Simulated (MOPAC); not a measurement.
**BSiH2F3 (SMILES B[Si](F)(F)F) at PM7- (COSMO dichloromethane)**

We compute a geometry optimisation of BSiH2F3. 

The results are computed with MOPAC 23.2.5.

8 further runs of the same task are left out: 5 that didn't finish, 3 set aside as unsound or not needed.

## 1. The structure to begin with

BSiH2F3: 7 atoms, total charge 0, spin state singlet. As SMILES, `B[Si](F)(F)F`. Geometry: relaxed at PBE0-D4/def2-TZVP. The run starts from this shape.

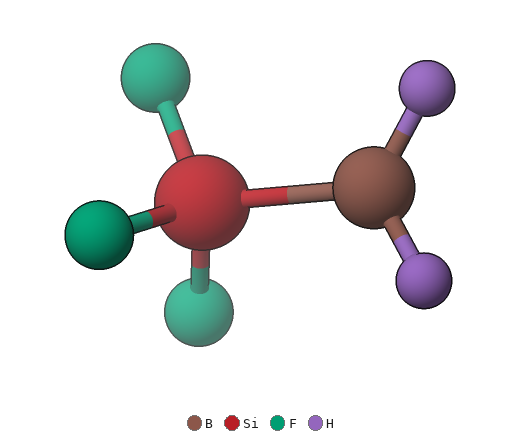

Viewed from a chosen angle; boron brown, silicon red, fluorine teal, hydrogen purple.

## 2. A structure relaxation at PM7- (COSMO dichloromethane)

File mol.sdf:

```

     RDKit          3D

  7  6  0  0  0  0  0  0  0  0999 V2000
    0.2374   -1.1647    0.3290 B   0  0  0  0  0  0  0  0  0  0  0  0
   -0.1560    0.7190   -0.2290 Si  0  0  0  0  0  4  0  0  0  0  0  0
    1.1818    1.4333   -0.6828 F   0  0  0  0  0  0  0  0  0  0  0  0
   -1.1712    0.8428   -1.4348 F   0  0  0  0  0  0  0  0  0  0  0  0
   -0.7723    1.5615    0.9598 F   0  0  0  0  0  0  0  0  0  0  0  0
    0.8587   -1.3582    1.3284 H   0  0  0  0  0  0  0  0  0  0  0  0
   -0.1172   -2.1017   -0.3162 H   0  0  0  0  0  0  0  0  0  0  0  0
  2  1  1  0
  3  2  1  0
  4  2  1  0
  5  2  1  0
  6  1  1  0
  7  1  1  0
M  END
$$$$
```

File mol.mop:

```
PM7- CYCLES=100 ITRY=100 GNORM=0.001 LET EPS=8.93 LBFGS SHIFT=100 MOZYME AUX(PRECISION=6) T=10M THREADS=1


B   0.23740 1 -1.16470 1  0.32900 1
Si -0.15600 1  0.71900 1 -0.22900 1
F   1.18180 1  1.43330 1 -0.68280 1
F  -1.17120 1  0.84280 1 -1.43480 1
F  -0.77230 1  1.56150 1  0.95980 1
H   0.85870 1 -1.35820 1  1.32840 1
H  -0.11720 1 -2.10170 1 -0.31620 1
```

Started as:

```sh
obabel mol.sdf -omop -xk "PM7- CYCLES=100 ITRY=100 GNORM=0.001 LET EPS=8.93 LBFGS SHIFT=100 MOZYME AUX(PRECISION=6) T=10M THREADS=1" -O mol.mop
mopac mol.mop
```

mol.out:

```text
MOPAC v23.2.5
PM7- CALCULATION RESULTS
[...]
 *  GNORM      - EXIT WHEN GRADIENT NORM DROPS BELOW 0.001
[...]
           Empirical Formula: H2 B Si F3  =     7 atoms
      MOLECULAR POINT GROUP   :   C1
[...]
 CYCLE:     1 TIME:   0.008 TIME LEFT: 10.00M  GRAD.:    27.358 HEAT: -265.1598
[...]
 CYCLE:    94 TIME:   0.000 TIME LEFT:  9.99M  GRAD.:     0.161 HEAT: -265.7431
[...]
     HERBERTS TEST WAS SATISFIED IN BFGS
     SCF FIELD WAS ACHIEVED
[...]
          FINAL HEAT OF FORMATION =       -265.74209 KCAL/MOL =   -1111.86492 KJ/MOL
          VAN DER WAALS AREA      =        111.32 SQUARE ANGSTROMS
          DIELECTRIC ENERGY       =         -0.17878 EV
          COSMO AREA              =        111.32 SQUARE ANGSTROMS
          COSMO VOLUME            =         98.06 CUBIC ANGSTROMS
          GRADIENT NORM           =          0.28401          =       0.10735 PER ATOM
          NO. OF FILLED LEVELS    =         15
          MOLECULAR WEIGHT        =         97.9065         POINT GROUP:  C1
[...]
                             CARTESIAN COORDINATES
   1    B        0.229094126    -1.160667306     0.324714585
   2   Si       -0.141640128     0.730325683    -0.223464871
   3    F        1.168584056     1.455929423    -0.680586147
   4    F       -1.149779793     0.863816679    -1.416443394
   5    F       -0.757988495     1.577777538     0.940799544
   6    H        0.830732710    -1.430861620     1.307168442
   7    H       -0.117802476    -2.104320398    -0.297788159
           Empirical Formula: H2 B Si F3  =     7 atoms
              NET ATOMIC CHARGES AND DIPOLE CONTRIBUTIONS
  ATOM NO.   TYPE          CHARGE      No. of ELECS.   s-Pop       p-Pop       d-Pop
    1          B           0.175449        2.8246     0.77760     2.04696
    2         Si           0.616356        3.3836     0.83193     2.22646     0.32526
    3          F          -0.302695        7.3027     1.92043     5.38227
    4          F          -0.310335        7.3103     1.92052     5.38982
    5          F          -0.305483        7.3055     1.92042     5.38506
    6          H           0.063948        0.9361     0.93605
    7          H           0.062761        0.9372     0.93724
 DIPOLE           X         Y         Z       TOTAL
 POINT-CHG.     1.120    -5.609     1.644     5.952
 HYBRID        -0.440     2.368    -0.662     2.498
 SUM            0.680    -3.242     0.982     3.455
[...]
 * JOB ENDED NORMALLY *
[...]
```

Run time: 0.42 s. Hardware: 1 thread of Arm Neoverse V1, shared host.

The path in brief:

| step | energy from the first frame kept (eV) | largest force (eV/Å) |
| --- | --- | --- |
| 0 | 0.0000 | 0.6083 |
| 4 | -0.0178 | 0.2509 |
| 8 | -0.0232 | 0.0979 |
| 12 | -0.0249 | 0.0222 |
| 16 | -0.0251 | 0.0064 |
| 20 | -0.0251 | 0.0070 |
| 24 | -0.0250 | 0.0329 |
| 28 | -0.0250 | 0.0080 |
| 32 | -0.0252 | 0.0043 |
| 36 | -0.0252 | 0.0134 |
| 40 | -0.0252 | 0.0196 |
| 44 | -0.0252 | 0.0055 |
| 48 | -0.0252 | 0.0187 |
| 52 | -0.0253 | 0.0083 |
| 56 | -0.0253 | 0.0017 |
| 60 | -0.0253 | 0.0077 |
| 64 | -0.0253 | 0.0046 |
| 68 | -0.0253 | 0.0078 |
| 72 | -0.0253 | 0.0031 |
| 76 | -0.0253 | 0.0050 |
| 80 | -0.0253 | 0.0143 |
| 84 | -0.0253 | 0.0085 |
| 88 | -0.0253 | 0.0110 |
| 92 | -0.0253 | 0.0027 |
| 93 | -0.0253 | 0.0047 |

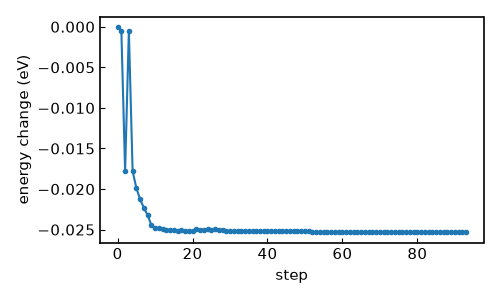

Energy along the run.

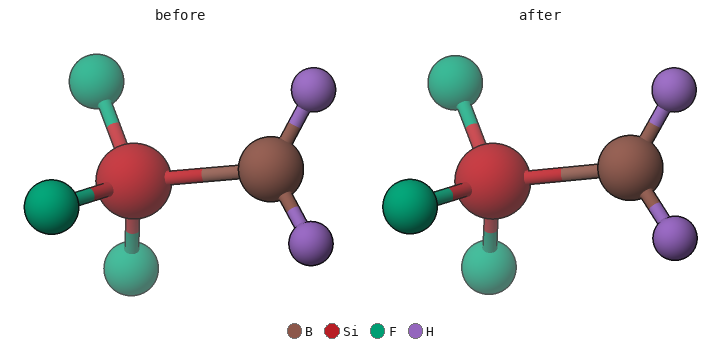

Before and after, at one scale.

After the run. Bond lengths: B1–Si2 2.003 Å, Si2–F3 1.566 Å, Si2–F4 1.568 Å, Si2–F5 1.566 Å, B1–H6 1.183 Å, B1–H7 1.183 Å. Angles: B1–Si2–F3 111.2°, B1–Si2–F4 114.1°, B1–Si2–F5 112.3°, F3–Si2–F4 106.1°, F3–Si2–F5 107.2°, F4–Si2–F5 105.5°, Si2–B1–H6 122.5°, Si2–B1–H7 123.7°, H6–B1–H7 113.8°.

## 3. Results

Level: PM7- (COSMO dichloromethane).

```
         quantity            value
heat of formation  -265.7 kcal/mol
```

What this shows: At the final geometry: Bond lengths: B1–Si2 2.003 Å, Si2–F3 1.566 Å, Si2–F4 1.568 Å, Si2–F5 1.566 Å, B1–H6 1.183 Å, B1–H7 1.183 Å. Angles: B1–Si2–F3 111.2°, B1–Si2–F4 114.1°, B1–Si2–F5 112.3°, F3–Si2–F4 106.1°, F3–Si2–F5 107.2°, F4–Si2–F5 105.5°, Si2–B1–H6 122.5°, Si2–B1–H7 123.7°, H6–B1–H7 113.8°. The optimisation took 93 steps and changed the energy by -0.025 eV.
